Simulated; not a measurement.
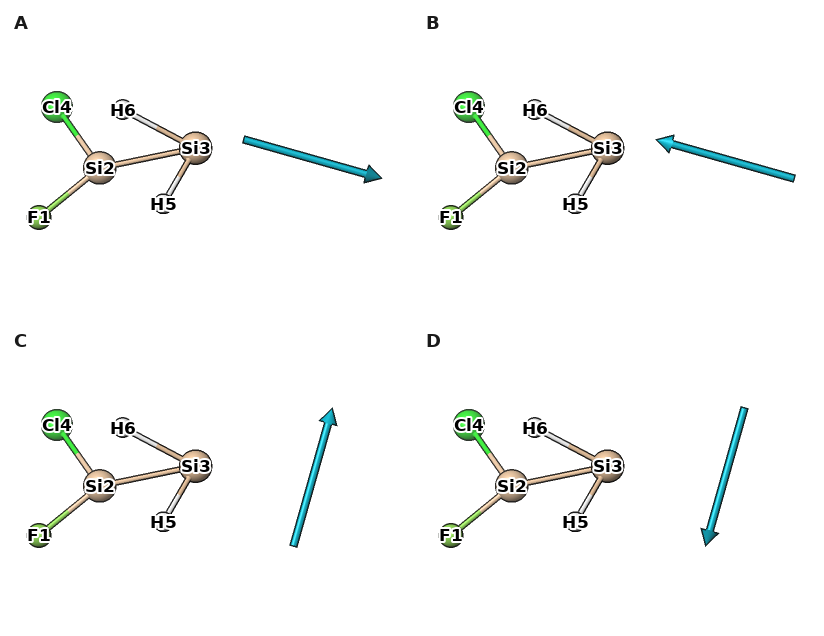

The same molecule four times, each with an arrow. Computed geometry: PBE-D4/def2-SVP optimisation. No frequency run is at hand to confirm it as a minimum. Level of theory: RKS PBE-D4/def2-SVP.

Which arrow points along the dipole moment, from the negative to the positive end?

A. The dipole moment is 0.38 D; it points from the side of F1, Cl4 to the side of Si3 (the outermost atoms at the two ends).

Cost: the run behind this (6 atoms in its input) took 23 s on 2 threads of Arm Neoverse V1. The host was shared, so the time is rough. The program was a development build.
